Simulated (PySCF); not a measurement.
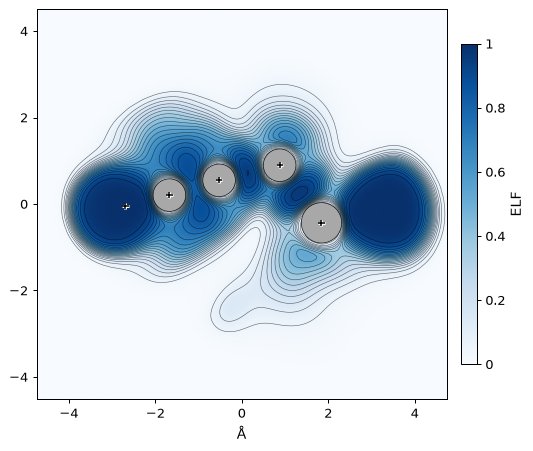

The ELF on a plane through atoms (crosses mark nuclei in the plane; grey discs cover the cores).

Level of theory: PySCF, PBE0/pcSseg-1, SCF density, gas phase, non-relativistic.

Candidates:
A. C₄H₈FNSi₂
B. C₃H₉NSi (SMILES C=CCN[SiH3])
C. C₃H₈BP (SMILES C#CC[BH2-][PH3+])

> Which system is this?

Candidate C: C₃H₈BP on the plane of atoms C2, C3 and B4, which holds C, B and H. C–C (1.20 Å): the ELF peaks at about 0.85 between the atoms (a multiple bond). C–B (1.65 Å): the ELF peaks at about 0.95 between the atoms, as expected for a covalent bond.

Time and hardware: 3 timed runs behind this (PBE0/pcSseg-1 NMR shielding; inputs of 13 to 16 atoms) needed 24 s to 1.8 min of wall time each, on one thread of AMD EPYC or Intel Xeon at 2.7 GHz. The hosts were shared with other jobs.
